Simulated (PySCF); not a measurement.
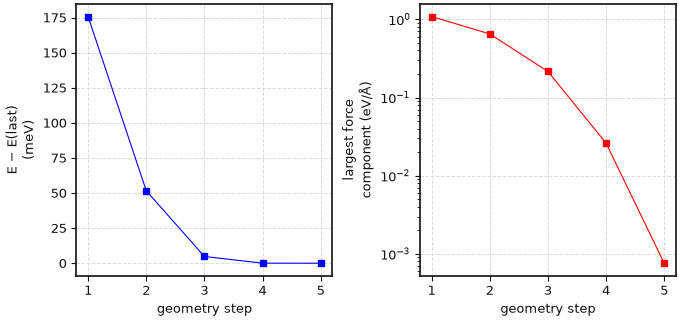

History of a geometry optimisation. The start has point group D∞h, which is kept. A held symmetry can leave a saddle point.

The run: LaBr2 molecule, multiplicity 2, by UKS-based PBE, La def2-SVP with ECP46, Br def2-SVP; non-relativistic Hamiltonian with scalar-relativistic core potentials; density fitting (PySCF).

How did the optimisation end?

Answer. The optimisation met its thresholds at geometry 5, counting the start as the first. The energy fell by about 180 meV from the first step to the last. The largest force component goes from about 1.1 eV/Å at the start to 8 × 10⁻⁴ eV/Å at the end.

Timing: the PySCF run behind this (3 atoms in its input) took 9.2 s of wall time on 4 threads (processor not recorded).
